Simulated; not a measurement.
Molecular dynamics, with input and output: TaNH₂ClF₃ (part 1 of 3)

TaNH₂ClF₃, computed with RKS PBE/def2-SVP.

It belongs to a series of runs on one base structure; here: dynamics from the start.

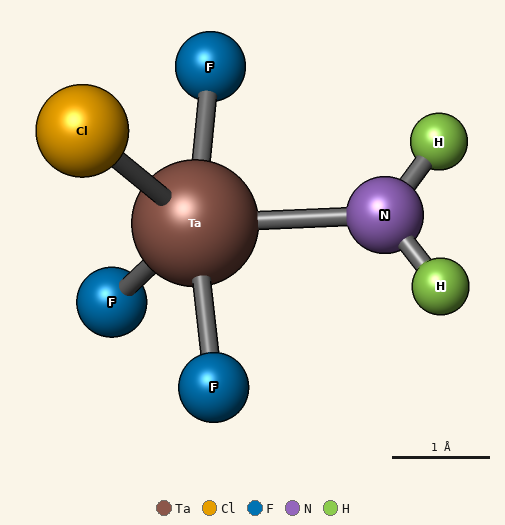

*The input geometry (ball-and-stick view, seen at a tilt). Sticks mark near contacts.*

## Input
```yaml
crystal:
  periodic: [false, false, false]
  atoms:
    - { symbol: Ta, position_ang: [0.01573, 0.006157, -0.002492] }
    - { symbol: Cl, position_ang: [2.33227, 0.120359, 0.071162] }
    - { symbol: F, position_ang: [-0.20839, 0.070868, 1.883764] }
    - { symbol: F, position_ang: [-0.08912, 0.144532, -1.895112] }
    - { symbol: "N", position_ang: [-0.930915, 1.728027, 0.002001] }
    - { symbol: H, position_ang: [-1.256707, 2.193221, 0.855123] }
    - { symbol: H, position_ang: [-1.203493, 2.227267, -0.850578] }
    - { symbol: F, position_ang: [-0.924375, -1.63213, -0.063868] }
basis:
  gaussian: { orbitals: def2-SVP }
hamiltonian:
  xc: pbe
md:
  timestep: 0.5
  n_steps: 166
  ensemble: nvt_langevin
  temperature: 500.0
  initial_velocities: maxwell_boltzmann
  seed: 926142
  friction: 0.005
```

Run as:
```bash
dft run input.yaml --threads 4 --pin off --max-ram 5120MiB --backend cpu --events-out ev --progress --plain --runs-dir out
```

## The program's output
```
Engine: dft, x86_64-unknown-linux-gnu
Functional definition: PBE
  parameter kappa = 0.804
  parameter beta = 0.06672455060314922
  exchange = pbe_x(kappa = kappa, mu = beta*pi^2/3)
  correlation = pbe_c(beta = beta)
1231 factors; their error is unknown
mean field evaluation 1: about -23717.6479 eV, gradient 8.5e1 eV
mean field evaluation 2: about -23562.1720 eV, gradient 2.8e2 eV
mean field evaluation 4: about -23729.8663 eV, gradient 2.8e1 eV
mean field evaluation 8: about -23731.2995 eV, gradient 2.4e-1 eV
mean field evaluation 16: about -23731.2262 eV, gradient 1.5e-3 eV
mean field -23731.22615622 eV, -872.1064756384 hartree, gradient 2.9e-5 eV, S^2 0.000000; 0 other end points of the search recorded, 0 dependent functions left out
the calculation of the forces begins
reference -23731.22622114 eV, -872.1064780240 hartree; 33, 33 occupied and 83, 83 virtual orbitals, 1231 factors
md step     0: t =     0.00 fs  T =   437.5 K  F+E_penalty+E_count = -23731.22615622 eV  E_kin = 0.452410 eV  (31 SCF iters)
these checks for a lower state are left out or cut short: starts, cluster_reference, orbital_swaps, neighbouring_geometries, increment
1231 factors; their error is unknown
mean field -23731.21963016 eV, -872.1062358098 hartree, gradient 1.0e-5 eV, S^2 0.000000; 0 other end points of the search recorded, 0 dependent functions left out
the calculation of the forces begins
reference -23731.21969509 eV, -872.1062381963 hartree; 33, 33 occupied and 83, 83 virtual orbitals, 1231 factors
md step     1: t =     0.50 fs  T =   437.6 K  F+E_penalty+E_count = -23731.21963016 eV  E_kin = 0.452522 eV  (32 SCF iters)
[... from here on the SCF iterations and repeated set-up lines of each step are left out, up to the last step ...]
md step     2: t =     1.00 fs  T =   438.2 K  F+E_penalty+E_count = -23731.20207769 eV  E_kin = 0.453111 eV  (31 SCF iters)
md step     3: t =     1.50 fs  T =   420.6 K  F+E_penalty+E_count = -23731.17970448 eV  E_kin = 0.434937 eV  (31 SCF iters)
md step     4: t =     2.00 fs  T =   388.1 K  F+E_penalty+E_count = -23731.16247868 eV  E_kin = 0.401340 eV  (31 SCF iters)
md step     5: t =     2.50 fs  T =   406.8 K  F+E_penalty+E_count = -23731.15550333 eV  E_kin = 0.420673 eV  (31 SCF iters)
md step     6: t =     3.00 fs  T =   412.7 K  F+E_penalty+E_count = -23731.15705198 eV  E_kin = 0.426811 eV  (31 SCF iters)
md step     7: t =     3.50 fs  T =   438.6 K  F+E_penalty+E_count = -23731.16136908 eV  E_kin = 0.453545 eV  (32 SCF iters)
md step     8: t =     4.00 fs  T =   426.1 K  F+E_penalty+E_count = -23731.15892819 eV  E_kin = 0.440633 eV  (32 SCF iters)
md step     9: t =     4.50 fs  T =   395.9 K  F+E_penalty+E_count = -23731.14552155 eV  E_kin = 0.409378 eV  (32 SCF iters)
md step    10: t =     5.00 fs  T =   378.4 K  F+E_penalty+E_count = -23731.12406087 eV  E_kin = 0.391263 eV  (32 SCF iters)
md step    11: t =     5.50 fs  T =   367.8 K  F+E_penalty+E_count = -23731.10004984 eV  E_kin = 0.380304 eV  (32 SCF iters)
md step    12: t =     6.00 fs  T =   348.1 K  F+E_penalty+E_count = -23731.07843905 eV  E_kin = 0.359932 eV  (31 SCF iters)
md step    13: t =     6.50 fs  T =   337.6 K  F+E_penalty+E_count = -23731.06388166 eV  E_kin = 0.349150 eV  (31 SCF iters)
md step    14: t =     7.00 fs  T =   351.1 K  F+E_penalty+E_count = -23731.06052472 eV  E_kin = 0.363084 eV  (32 SCF iters)
md step    15: t =     7.50 fs  T =   371.3 K  F+E_penalty+E_count = -23731.06718645 eV  E_kin = 0.383949 eV  (31 SCF iters)
md step    16: t =     8.00 fs  T =   393.1 K  F+E_penalty+E_count = -23731.07906177 eV  E_kin = 0.406531 eV  (32 SCF iters)
md step    17: t =     8.50 fs  T =   392.8 K  F+E_penalty+E_count = -23731.09153352 eV  E_kin = 0.406205 eV  (33 SCF iters)
md step    18: t =     9.00 fs  T =   399.9 K  F+E_penalty+E_count = -23731.09817690 eV  E_kin = 0.413561 eV  (33 SCF iters)
md step    19: t =     9.50 fs  T =   388.0 K  F+E_penalty+E_count = -23731.09278687 eV  E_kin = 0.401222 eV  (33 SCF iters)
md step    20: t =    10.00 fs  T =   380.2 K  F+E_penalty+E_count = -23731.07282133 eV  E_kin = 0.393198 eV  (33 SCF iters)
md step    21: t =    10.50 fs  T =   388.5 K  F+E_penalty+E_count = -23731.04061777 eV  E_kin = 0.401767 eV  (33 SCF iters)
md step    22: t =    11.00 fs  T =   372.5 K  F+E_penalty+E_count = -23731.00441784 eV  E_kin = 0.385219 eV  (33 SCF iters)
md step    23: t =    11.50 fs  T =   352.8 K  F+E_penalty+E_count = -23730.97548595 eV  E_kin = 0.364818 eV  (31 SCF iters)
md step    24: t =    12.00 fs  T =   350.5 K  F+E_penalty+E_count = -23730.96154592 eV  E_kin = 0.362437 eV  (32 SCF iters)
md step    25: t =    12.50 fs  T =   348.0 K  F+E_penalty+E_count = -23730.96213021 eV  E_kin = 0.359844 eV  (33 SCF iters)
md step    26: t =    13.00 fs  T =   358.7 K  F+E_penalty+E_count = -23730.96826596 eV  E_kin = 0.370935 eV  (33 SCF iters)
md step    27: t =    13.50 fs  T =   366.2 K  F+E_penalty+E_count = -23730.96897193 eV  E_kin = 0.378724 eV  (33 SCF iters)
md step    28: t =    14.00 fs  T =   365.4 K  F+E_penalty+E_count = -23730.95827746 eV  E_kin = 0.377871 eV  (33 SCF iters)
md step    29: t =    14.50 fs  T =   352.7 K  F+E_penalty+E_count = -23730.93635357 eV  E_kin = 0.364679 eV  (33 SCF iters)
md step    30: t =    15.00 fs  T =   345.7 K  F+E_penalty+E_count = -23730.90862035 eV  E_kin = 0.357448 eV  (33 SCF iters)
md step    31: t =    15.50 fs  T =   321.0 K  F+E_penalty+E_count = -23730.88403544 eV  E_kin = 0.331904 eV  (33 SCF iters)
md step    32: t =    16.00 fs  T =   311.8 K  F+E_penalty+E_count = -23730.87006401 eV  E_kin = 0.322403 eV  (33 SCF iters)
md step    33: t =    16.50 fs  T =   320.6 K  F+E_penalty+E_count = -23730.87160415 eV  E_kin = 0.331564 eV  (33 SCF iters)
md step    34: t =    17.00 fs  T =   338.4 K  F+E_penalty+E_count = -23730.89213113 eV  E_kin = 0.349960 eV  (32 SCF iters)
md step    35: t =    17.50 fs  T =   381.5 K  F+E_penalty+E_count = -23730.92950468 eV  E_kin = 0.394547 eV  (33 SCF iters)
md step    36: t =    18.00 fs  T =   410.8 K  F+E_penalty+E_count = -23730.97456225 eV  E_kin = 0.424801 eV  (33 SCF iters)
md step    37: t =    18.50 fs  T =   448.8 K  F+E_penalty+E_count = -23731.01686500 eV  E_kin = 0.464045 eV  (33 SCF iters)
md step    38: t =    19.00 fs  T =   517.1 K  F+E_penalty+E_count = -23731.04763019 eV  E_kin = 0.534692 eV  (32 SCF iters)
md step    39: t =    19.50 fs  T =   509.0 K  F+E_penalty+E_count = -23731.05816505 eV  E_kin = 0.526396 eV  (31 SCF iters)
md step    40: t =    20.00 fs  T =   491.1 K  F+E_penalty+E_count = -23731.04865326 eV  E_kin = 0.507839 eV  (33 SCF iters)
md step    41: t =    20.50 fs  T =   473.1 K  F+E_penalty+E_count = -23731.02819721 eV  E_kin = 0.489251 eV  (33 SCF iters)
md step    42: t =    21.00 fs  T =   453.1 K  F+E_penalty+E_count = -23731.01032502 eV  E_kin = 0.468515 eV  (33 SCF iters)
md step    43: t =    21.50 fs  T =   467.0 K  F+E_penalty+E_count = -23731.00753485 eV  E_kin = 0.482935 eV  (32 SCF iters)
md step    44: t =    22.00 fs  T =   474.5 K  F+E_penalty+E_count = -23731.02208706 eV  E_kin = 0.490672 eV  (32 SCF iters)
md step    45: t =    22.50 fs  T =   496.8 K  F+E_penalty+E_count = -23731.04674033 eV  E_kin = 0.513681 eV  (32 SCF iters)
md step    46: t =    23.00 fs  T =   525.6 K  F+E_penalty+E_count = -23731.06678297 eV  E_kin = 0.543563 eV  (32 SCF iters)
md step    47: t =    23.50 fs  T =   528.6 K  F+E_penalty+E_count = -23731.06596268 eV  E_kin = 0.546582 eV  (32 SCF iters)
md step    48: t =    24.00 fs  T =   494.7 K  F+E_penalty+E_count = -23731.04143503 eV  E_kin = 0.511522 eV  (32 SCF iters)
md step    49: t =    24.50 fs  T =   439.8 K  F+E_penalty+E_count = -23731.00249094 eV  E_kin = 0.454748 eV  (32 SCF iters)
md step    50: t =    25.00 fs  T =   383.5 K  F+E_penalty+E_count = -23730.96223260 eV  E_kin = 0.396540 eV  (32 SCF iters)
md step    51: t =    25.50 fs  T =   362.3 K  F+E_penalty+E_count = -23730.93449847 eV  E_kin = 0.374673 eV  (32 SCF iters)
md step    52: t =    26.00 fs  T =   349.6 K  F+E_penalty+E_count = -23730.92929524 eV  E_kin = 0.361526 eV  (31 SCF iters)
md step    53: t =    26.50 fs  T =   375.9 K  F+E_penalty+E_count = -23730.94500581 eV  E_kin = 0.388664 eV  (32 SCF iters)
md step    54: t =    27.00 fs  T =   395.3 K  F+E_penalty+E_count = -23730.97583057 eV  E_kin = 0.408808 eV  (32 SCF iters)
md step    55: t =    27.50 fs  T =   427.0 K  F+E_penalty+E_count = -23731.01473436 eV  E_kin = 0.441561 eV  (32 SCF iters)
md step    56: t =    28.00 fs  T =   476.3 K  F+E_penalty+E_count = -23731.04864952 eV  E_kin = 0.492566 eV  (32 SCF iters)
md step    57: t =    28.50 fs  T =   493.0 K  F+E_penalty+E_count = -23731.06527006 eV  E_kin = 0.509828 eV  (32 SCF iters)
md step    58: t =    29.00 fs  T =   480.2 K  F+E_penalty+E_count = -23731.06013678 eV  E_kin = 0.496566 eV  (32 SCF iters)
md step    59: t =    29.50 fs  T =   492.1 K  F+E_penalty+E_count = -23731.03741163 eV  E_kin = 0.508902 eV  (32 SCF iters)
md step    60: t =    30.00 fs  T =   468.4 K  F+E_penalty+E_count = -23731.01240517 eV  E_kin = 0.484415 eV  (31 SCF iters)
md step    61: t =    30.50 fs  T =   481.0 K  F+E_penalty+E_count = -23731.00791107 eV  E_kin = 0.497400 eV  (33 SCF iters)
md step    62: t =    31.00 fs  T =   509.8 K  F+E_penalty+E_count = -23731.03411541 eV  E_kin = 0.527185 eV  (31 SCF iters)
md step    63: t =    31.50 fs  T =   556.5 K  F+E_penalty+E_count = -23731.07972947 eV  E_kin = 0.575453 eV  (32 SCF iters)
md step    64: t =    32.00 fs  T =   639.9 K  F+E_penalty+E_count = -23731.11899203 eV  E_kin = 0.661665 eV  (32 SCF iters)
md step    65: t =    32.50 fs  T =   629.7 K  F+E_penalty+E_count = -23731.13165392 eV  E_kin = 0.651163 eV  (33 SCF iters)
md step    66: t =    33.00 fs  T =   594.6 K  F+E_penalty+E_count = -23731.11342772 eV  E_kin = 0.614862 eV  (33 SCF iters)
md step    67: t =    33.50 fs  T =   546.1 K  F+E_penalty+E_count = -23731.07118814 eV  E_kin = 0.564680 eV  (33 SCF iters)
md step    68: t =    34.00 fs  T =   490.8 K  F+E_penalty+E_count = -23731.01798376 eV  E_kin = 0.507511 eV  (33 SCF iters)
md step    69: t =    34.50 fs  T =   436.0 K  F+E_penalty+E_count = -23730.96847949 eV  E_kin = 0.450830 eV  (33 SCF iters)
md step    70: t =    35.00 fs  T =   402.0 K  F+E_penalty+E_count = -23730.93368957 eV  E_kin = 0.415743 eV  (33 SCF iters)
md step    71: t =    35.50 fs  T =   392.3 K  F+E_penalty+E_count = -23730.91858295 eV  E_kin = 0.405690 eV  (31 SCF iters)
md step    72: t =    36.00 fs  T =   387.8 K  F+E_penalty+E_count = -23730.92358223 eV  E_kin = 0.400992 eV  (33 SCF iters)
md step    73: t =    36.50 fs  T =   397.3 K  F+E_penalty+E_count = -23730.94391089 eV  E_kin = 0.410851 eV  (33 SCF iters)
md step    74: t =    37.00 fs  T =   424.2 K  F+E_penalty+E_count = -23730.96995737 eV  E_kin = 0.438705 eV  (33 SCF iters)
md step    75: t =    37.50 fs  T =   432.4 K  F+E_penalty+E_count = -23730.98758260 eV  E_kin = 0.447136 eV  (33 SCF iters)
md step    76: t =    38.00 fs  T =   465.4 K  F+E_penalty+E_count = -23730.98495496 eV  E_kin = 0.481293 eV  (33 SCF iters)
md step    77: t =    38.50 fs  T =   435.1 K  F+E_penalty+E_count = -23730.95654540 eV  E_kin = 0.449969 eV  (32 SCF iters)
md step    78: t =    39.00 fs  T =   395.1 K  F+E_penalty+E_count = -23730.91459204 eV  E_kin = 0.408524 eV  (32 SCF iters)
md step    79: t =    39.50 fs  T =   360.1 K  F+E_penalty+E_count = -23730.88490824 eV  E_kin = 0.372403 eV  (32 SCF iters)
md step    80: t =    40.00 fs  T =   366.9 K  F+E_penalty+E_count = -23730.89480944 eV  E_kin = 0.379384 eV  (31 SCF iters)
md step    81: t =    40.50 fs  T =   369.4 K  F+E_penalty+E_count = -23730.94826935 eV  E_kin = 0.381955 eV  (32 SCF iters)
md step    82: t =    41.00 fs  T =   421.0 K  F+E_penalty+E_count = -23731.02089177 eV  E_kin = 0.435314 eV  (33 SCF iters)
md step    83: t =    41.50 fs  T =   480.7 K  F+E_penalty+E_count = -23731.08122196 eV  E_kin = 0.497119 eV  (32 SCF iters)
md step    84: t =    42.00 fs  T =   538.2 K  F+E_penalty+E_count = -23731.10995784 eV  E_kin = 0.556551 eV  (32 SCF iters)
md step    85: t =    42.50 fs  T =   532.5 K  F+E_penalty+E_count = -23731.10023262 eV  E_kin = 0.550650 eV  (32 SCF iters)
md step    86: t =    43.00 fs  T =   470.7 K  F+E_penalty+E_count = -23731.06135009 eV  E_kin = 0.486708 eV  (32 SCF iters)
md step    87: t =    43.50 fs  T =   438.1 K  F+E_penalty+E_count = -23731.01146869 eV  E_kin = 0.453000 eV  (32 SCF iters)
md step    88: t =    44.00 fs  T =   392.1 K  F+E_penalty+E_count = -23730.96886802 eV  E_kin = 0.405429 eV  (32 SCF iters)
md step    89: t =    44.50 fs  T =   367.2 K  F+E_penalty+E_count = -23730.94729676 eV  E_kin = 0.379698 eV  (31 SCF iters)
md step    90: t =    45.00 fs  T =   380.3 K  F+E_penalty+E_count = -23730.95305139 eV  E_kin = 0.393224 eV  (31 SCF iters)
md step    91: t =    45.50 fs  T =   430.4 K  F+E_penalty+E_count = -23730.98231115 eV  E_kin = 0.445095 eV  (32 SCF iters)
md step    92: t =    46.00 fs  T =   486.4 K  F+E_penalty+E_count = -23731.02304040 eV  E_kin = 0.502954 eV  (32 SCF iters)
md step    93: t =    46.50 fs  T =   536.4 K  F+E_penalty+E_count = -23731.05713545 eV  E_kin = 0.554670 eV  (32 SCF iters)
md step    94: t =    47.00 fs  T =   577.2 K  F+E_penalty+E_count = -23731.06642934 eV  E_kin = 0.596903 eV  (31 SCF iters)
md step    95: t =    47.50 fs  T =   563.6 K  F+E_penalty+E_count = -23731.03670561 eV  E_kin = 0.582797 eV  (31 SCF iters)
md step    96: t =    48.00 fs  T =   475.2 K  F+E_penalty+E_count = -23730.96736581 eV  E_kin = 0.491377 eV  (31 SCF iters)
md step    97: t =    48.50 fs  T =   384.6 K  F+E_penalty+E_count = -23730.88426939 eV  E_kin = 0.397693 eV  (32 SCF iters)
md step    98: t =    49.00 fs  T =   343.9 K  F+E_penalty+E_count = -23730.82741609 eV  E_kin = 0.355598 eV  (32 SCF iters)
md step    99: t =    49.50 fs  T =   336.8 K  F+E_penalty+E_count = -23730.82510430 eV  E_kin = 0.348255 eV  (32 SCF iters)
md step   100: t =    50.00 fs  T =   357.3 K  F+E_penalty+E_count = -23730.87084135 eV  E_kin = 0.369492 eV  (31 SCF iters)
md step   101: t =    50.50 fs  T =   409.4 K  F+E_penalty+E_count = -23730.93222420 eV  E_kin = 0.423357 eV  (32 SCF iters)
md step   102: t =    51.00 fs  T =   442.3 K  F+E_penalty+E_count = -23730.97550751 eV  E_kin = 0.457368 eV  (32 SCF iters)
md step   103: t =    51.50 fs  T =   449.5 K  F+E_penalty+E_count = -23730.98571766 eV  E_kin = 0.464869 eV  (33 SCF iters)
md step   104: t =    52.00 fs  T =   431.6 K  F+E_penalty+E_count = -23730.96667338 eV  E_kin = 0.446289 eV  (32 SCF iters)
md step   105: t =    52.50 fs  T =   367.2 K  F+E_penalty+E_count = -23730.93207475 eV  E_kin = 0.379693 eV  (32 SCF iters)
md step   106: t =    53.00 fs  T =   335.0 K  F+E_penalty+E_count = -23730.90058643 eV  E_kin = 0.346393 eV  (32 SCF iters)
md step   107: t =    53.50 fs  T =   323.2 K  F+E_penalty+E_count = -23730.88381937 eV  E_kin = 0.334180 eV  (32 SCF iters)
```

Time and hardware: the PBE/def2-SVP dynamics run behind this (8 atoms in its input) took 4.1 min of wall time on 4 threads of AMD EPYC 7R43 (Zen 3), with a peak memory of 0.18 GiB. The host was shared with other jobs. The program was a development build.
